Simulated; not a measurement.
# C12H20O4Sn: relaxing the atoms

Aim: for C12H20O4Sn, 2 runs in a chain (relaxing the atoms).

Method: DFT PBE+D3(BJ), Gaussian basis def2-SVP, and further levels as typed in the inputs.

### 1 The system as given

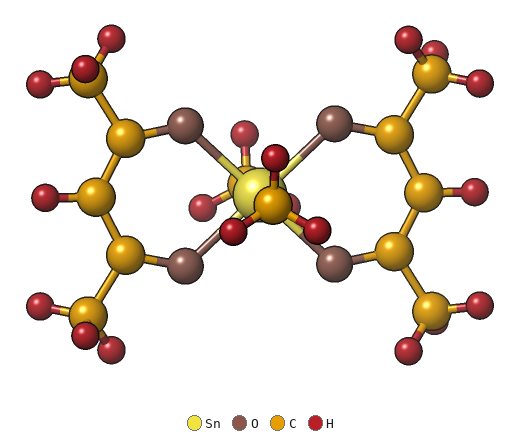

The starting structure, seen face on (tin yellow, oxygen brown, carbon amber, hydrogen red).

Coordinates:

```xyz
37

Sn    0.0000    0.0000    0.0000
O     1.5900    1.4900    0.0000
O     1.5900   -1.4900    0.0000
C     2.8600    1.2400    0.0000
C     2.8600   -1.2400    0.0000
C     3.4900    0.0000    0.0000
H     4.5700    0.0000    0.0000
C     3.6603    2.5205    0.0000
H     3.8541    2.8306   -1.0326
H     3.0958    3.3046    0.5163
H     4.6124    2.3567    0.5163
C     3.6603   -2.5205    0.0000
H     3.8541   -2.8306   -1.0326
H     4.6124   -2.3567    0.5163
H     3.0958   -3.3046    0.5163
O    -1.5900    1.4900    0.0000
O    -1.5900   -1.4900    0.0000
C    -2.8600    1.2400    0.0000
C    -2.8600   -1.2400    0.0000
C    -3.4900    0.0000    0.0000
H    -4.5700    0.0000    0.0000
C    -3.6603    2.5205    0.0000
H    -3.8541    2.8306    1.0326
H    -3.0958    3.3046   -0.5163
H    -4.6124    2.3567   -0.5163
C    -3.6603   -2.5205    0.0000
H    -3.8541   -2.8306    1.0326
H    -4.6124   -2.3567   -0.5163
H    -3.0958   -3.3046   -0.5163
C     0.0000    0.0000    2.1150
H     0.0000    1.0326    2.4807
H    -0.8942   -0.5163    2.4807
H     0.8942   -0.5163    2.4807
C     0.0000    0.0000   -2.1150
H    -0.8942   -0.5163   -2.4807
H     0.0000    1.0326   -2.4807
H     0.8942   -0.5163   -2.4807
```

### 2 Relaxing the atoms: C12H20O4Sn

Input file input.yaml:

```yaml
relax:
  f_tol: 0.003
  max_steps: 200
crystal:
  periodic: [false, false, false]
  atoms:
    - { symbol: Sn, position_ang: [0.0, 0.0, 0.0] }
    - { symbol: O, position_ang: [1.59, 1.49, 0.0] }
    - { symbol: O, position_ang: [1.59, -1.49, 0.0] }
    - { symbol: C, position_ang: [2.86, 1.24, 0.0] }
    - { symbol: C, position_ang: [2.86, -1.24, 0.0] }
    - { symbol: C, position_ang: [3.49, 0.0, 0.0] }
    - { symbol: H, position_ang: [4.57, 0.0, 0.0] }
    - { symbol: C, position_ang: [3.6603, 2.52048, 0.0] }
    - { symbol: H, position_ang: [3.85414, 2.83062, -1.03258] }
    - { symbol: H, position_ang: [3.09582, 3.30457, 0.51629] }
    - { symbol: H, position_ang: [4.61245, 2.35667, 0.51629] }
    - { symbol: C, position_ang: [3.6603, -2.52048, 0.0] }
    - { symbol: H, position_ang: [3.85414, -2.83062, -1.03258] }
    - { symbol: H, position_ang: [4.61245, -2.35667, 0.51629] }
    - { symbol: H, position_ang: [3.09582, -3.30457, 0.51629] }
    - { symbol: O, position_ang: [-1.59, 1.49, 0.0] }
    - { symbol: O, position_ang: [-1.59, -1.49, 0.0] }
    - { symbol: C, position_ang: [-2.86, 1.24, 0.0] }
    - { symbol: C, position_ang: [-2.86, -1.24, 0.0] }
    - { symbol: C, position_ang: [-3.49, 0.0, 0.0] }
    - { symbol: H, position_ang: [-4.57, 0.0, 0.0] }
    - { symbol: C, position_ang: [-3.6603, 2.52048, 0.0] }
    - { symbol: H, position_ang: [-3.85414, 2.83062, 1.03258] }
    - { symbol: H, position_ang: [-3.09582, 3.30457, -0.51629] }
    - { symbol: H, position_ang: [-4.61245, 2.35667, -0.51629] }
    - { symbol: C, position_ang: [-3.6603, -2.52048, 0.0] }
    - { symbol: H, position_ang: [-3.85414, -2.83062, 1.03258] }
    - { symbol: H, position_ang: [-4.61245, -2.35667, -0.51629] }
    - { symbol: H, position_ang: [-3.09582, -3.30457, -0.51629] }
    - { symbol: C, position_ang: [0.0, 0.0, 2.115] }
    - { symbol: H, position_ang: [0.0, 1.03258, 2.48073] }
    - { symbol: H, position_ang: [-0.89424, -0.51629, 2.48073] }
    - { symbol: H, position_ang: [0.89424, -0.51629, 2.48073] }
    - { symbol: C, position_ang: [0.0, 0.0, -2.115] }
    - { symbol: H, position_ang: [-0.89424, -0.51629, -2.48073] }
    - { symbol: H, position_ang: [0.0, 1.03258, -2.48073] }
    - { symbol: H, position_ang: [0.89424, -0.51629, -2.48073] }
basis:
  gaussian: { orbitals: def2-SVP }
hamiltonian:
  xc: pbe
  dispersion: d3bj
```

The run is started by

```bash
dft run input.yaml --threads 8 --pin off --max-ram 20480MiB --backend cpu --events-out ev --progress --plain --runs-dir out
```

The log of the run, shortened:

```text
Warning: RAYON_NUM_THREADS=8 ignored (pool sized by the plan → 8); use --threads N
[...]
Functional definition: PBE
[...]
3919 factors; their error is unknown
[...]
mean field -26750.47900376 eV, -983.0619712621 hartree, gradient 2.6e-5 eV, S^2 0.000000; 0 other end points of the search recorded, 0 dependent functions left out
[...]
reference -26750.47907261 eV, -983.0619737924 hartree; 73, 73 occupied and 277, 277 virtual orbitals, 3919 factors
relax step   1: F+E_penalty+E_count = -26751.61455649 eV  Δ(F+E_penalty+E_count) = +0.000e0 eV  max|allowed force component| = 1.754e0 eV/Å  Δτ_max = 0.0000 Å  (40 SCF iters, accepted)
[...]
relax step  12: F+E_penalty+E_count = -26752.04552327 eV  Δ(F+E_penalty+E_count) = -5.273e-3 eV  max|allowed force component| = 4.899e-2 eV/Å  Δτ_max = 0.0876 Å  (34 SCF iters, accepted)
[...]
relax step  23: F+E_penalty+E_count = -26752.05369373 eV  Δ(F+E_penalty+E_count) = -3.049e-5 eV  max|allowed force component| = 6.209e-3 eV/Å  Δτ_max = 0.0038 Å  (28 SCF iters, accepted)
[...]
relax step  34: F+E_penalty+E_count = -26752.05424412 eV  Δ(F+E_penalty+E_count) = -1.636e-5 eV  max|allowed force component| = 1.608e-2 eV/Å  Δτ_max = 0.0109 Å  (38 SCF iters, accepted)
[...]
relax step  44: F+E_penalty+E_count = -26752.05435997 eV  Δ(F+E_penalty+E_count) = -3.448e-6 eV  max|allowed force component| = 1.934e-3 eV/Å  Δτ_max = 0.0077 Å  (28 SCF iters, accepted)
[...]
Atom 21 at    -3.788501     2.502101    -0.076679 Å, force     0.000653    -0.000717    -0.000347 eV/Å
Atom 22 at    -3.655170     3.078828     0.861499 Å, force    -0.000057    -0.000277    -0.000189 eV/Å
Atom 23 at    -3.448111     3.161878    -0.900826 Å, force    -0.000081    -0.000113     0.000224 eV/Å
Atom 24 at    -4.859539     2.265462    -0.212175 Å, force     0.000610     0.000244     0.000053 eV/Å
Atom 25 at    -3.772437    -2.510892    -0.079616 Å, force    -0.000306     0.000345    -0.000593 eV/Å
Atom 26 at    -3.636868    -3.086734     0.858794 Å, force     0.000026     0.000226    -0.000072 eV/Å
Atom 27 at    -4.844778    -2.281140    -0.216676 Å, force     0.000735    -0.000186     0.000114 eV/Å
Atom 28 at    -3.426499    -3.168493    -0.903184 Å, force    -0.000262     0.000249     0.000324 eV/Å
Atom 29 at     0.180385     0.010894     2.141109 Å, force    -0.002655    -0.000119     0.000312 eV/Å
Atom 30 at    -0.316150     0.921656     2.523282 Å, force     0.000320    -0.000552    -0.000022 eV/Å
Atom 31 at    -0.326606    -0.891992     2.528177 Å, force    -0.000122     0.000265     0.000459 eV/Å
Atom 32 at     1.249991     0.005421     2.420005 Å, force     0.000440    -0.000000    -0.000587 eV/Å
Atom 33 at    -0.180250     0.010710    -2.141570 Å, force     0.002464     0.000575    -0.000312 eV/Å
Atom 34 at    -1.249851     0.005157    -2.420494 Å, force    -0.000317     0.000070     0.000677 eV/Å
Atom 35 at     0.316217     0.921528    -2.523695 Å, force    -0.000340    -0.000537    -0.000371 eV/Å
Atom 36 at     0.326828    -0.892121    -2.528650 Å, force     0.000158     0.000245    -0.000176 eV/Å
Dipole moment:     0.000204    -0.001918     0.000089 e Å
```

Run time: 5.6 min. Hardware: 8 threads of Arm Neoverse V2, shared host; peak memory 0.94 GiB.

Relaxation path:

```csv
step,E - E(step 1) (eV),largest force component (eV/Å)
1,0.0000,1.7536
2,-0.3498,0.6024
3,-0.3877,0.1903
4,-0.3940,0.1248
5,-0.3990,0.0755
6,-0.4059,0.0918
7,-0.4097,0.1290
8,-0.4135,0.1106
9,-0.4193,0.1238
10,-0.4154,0.2608
11,-0.4257,0.0519
12,-0.4310,0.0490
13,-0.4328,0.1205
14,-0.4355,0.0660
15,-0.4370,0.0455
16,-0.4379,0.0095
17,-0.4383,0.0700
18,-0.4388,0.0316
19,-0.4389,0.0156
20,-0.4390,0.0079
21,-0.4391,0.0124
22,-0.4391,0.0085
23,-0.4391,0.0062
24,-0.4392,0.0108
25,-0.4393,0.0139
26,-0.4389,0.0664
27,-0.4395,0.0145
28,-0.4395,0.0228
29,-0.4396,0.0075
30,-0.4395,0.0097
31,-0.4396,0.0026
32,-0.4396,0.0071
33,-0.4397,0.0163
34,-0.4397,0.0161
35,-0.4397,0.0094
36,-0.4397,0.0080
37,-0.4397,0.0117
38,-0.4398,0.0058
39,-0.4398,0.0085
40,-0.4398,0.0052
41,-0.4398,0.0019
42,-0.4398,0.0035
43,-0.4398,0.0034
44,-0.4398,0.0019
45,-0.4398,0.0027
```

Step 1 is the start. Steps 10, 26, 30 were tried and not accepted.

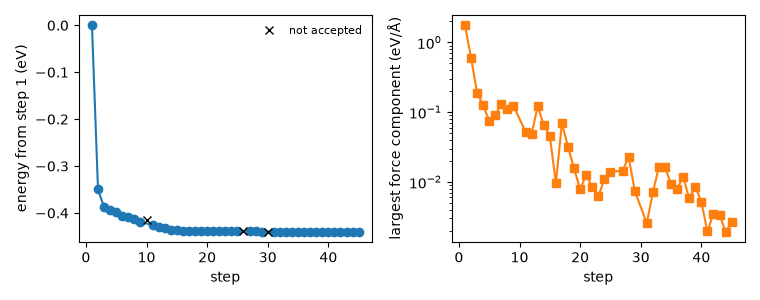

Energy and largest force along the relaxation.

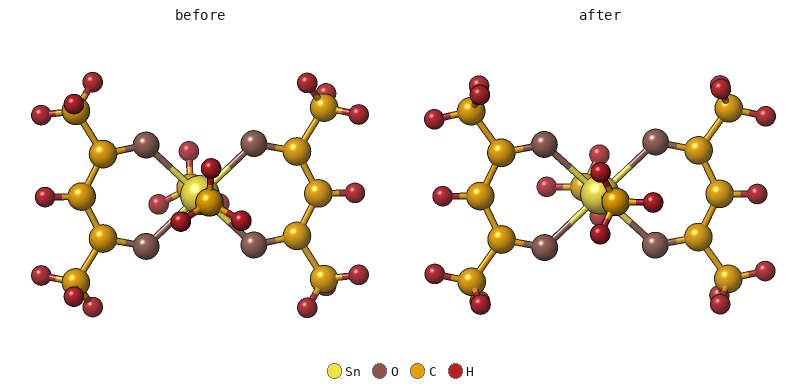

Before and after, at one scale.

Before: Bond lengths (14 of 38 bonds, heavy atoms first): Sn1–O2 2.179 Å, Sn1–O3 2.179 Å, O2–C4 1.294 Å, O3–C5 1.294 Å, C4–C6 1.391 Å, C5–C6 1.391 Å, C4–C8 1.510 Å, C5–C12 1.510 Å, Sn1–O16 2.179 Å, Sn1–O17 2.179 Å, O16–C18 1.294 Å, O17–C19 1.294 Å, C18–C20 1.391 Å, C19–C20 1.391 Å. Angles (14 of 73 angles, heavy atoms first): Sn1–O2–C4 125.7°, O2–Sn1–O3 86.3°, O2–Sn1–O16 93.7°, O2–Sn1–O17 180.0°, O2–Sn1–C30 90.0°, O2–Sn1–C34 90.0°, O3–Sn1–O16 180.0°, O3–Sn1–O17 93.7°, O3–Sn1–C30 90.0°, O3–Sn1–C34 90.0°, O16–Sn1–O17 86.3°, O16–Sn1–C30 90.0°, O16–Sn1–C34 90.0°, O17–Sn1–C30 90.0°.

After: Bond lengths (14 of 38 bonds, heavy atoms first): Sn1–O2 2.247 Å, Sn1–O3 2.245 Å, O2–C4 1.281 Å, O3–C5 1.281 Å, C4–C6 1.418 Å, C5–C6 1.418 Å, C4–C8 1.515 Å, C5–C12 1.514 Å, Sn1–O16 2.247 Å, Sn1–O17 2.245 Å, O16–C18 1.281 Å, O17–C19 1.281 Å, C18–C20 1.418 Å, C19–C20 1.418 Å. Angles (14 of 73 angles, heavy atoms first): Sn1–O2–C4 125.7°, O2–Sn1–O3 84.9°, O2–Sn1–O16 95.5°, O2–Sn1–O17 179.7°, O2–Sn1–C30 89.6°, O2–Sn1–C34 90.2°, O3–Sn1–O16 179.7°, O3–Sn1–O17 94.8°, O3–Sn1–C30 89.8°, O3–Sn1–C34 90.4°, O16–Sn1–O17 84.9°, O16–Sn1–C30 90.2°, O16–Sn1–C34 89.6°, O17–Sn1–C30 90.4°.

(Part 1 of 2 ends here.)
